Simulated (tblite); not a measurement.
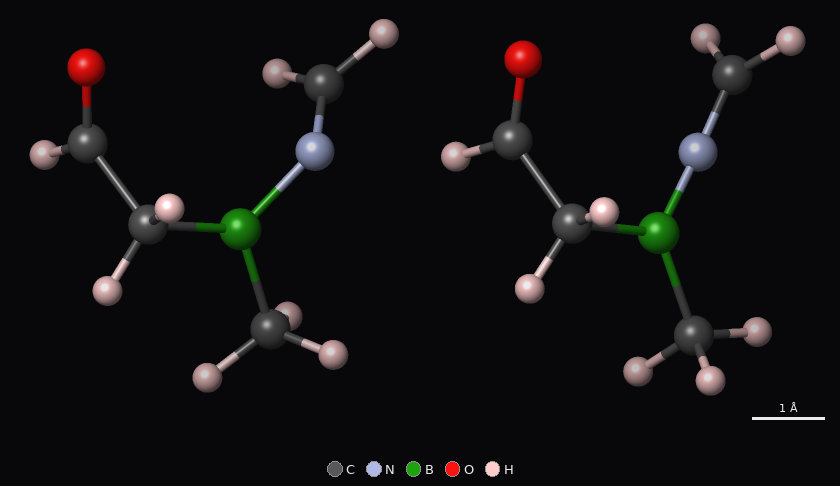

Two geometries of C4H8BNO, drawn at one scale. One is the start of a relaxation, the other its converged end. The picture is a ball-and-stick view, seen at a tilt.

The calculation used GFN2-xTB geometry optimisation, gas phase in tblite 0.8.0. 

### Which one is relaxed?

The right one is the relaxed one. After 134 geometry steps the energy has fallen by 19.7 kcal/mol. An H atom moves most after the best rigid fit: 0.88 Å. Largest moves by element: H 0.88 Å, N 0.76 Å, O 0.27 Å, C 0.24 Å, B 0.13 Å. Some distances before and after: B–N 1.510 → 1.337 Å, C–H 1.127 → 1.086 Å, B–C 1.598 → 1.625 Å, C–H 1.092 → 1.111 Å. Among the angles between lasting bonds that change: C–N–B 128.1° → 176.9°, H–C–H 113.4° → 106.9°, N–B–C 116.7° → 122.2°. Groups turn about B–C by about 60°. Cost: 1.1 s on 1 thread of Arm Neoverse N1, on a shared host.
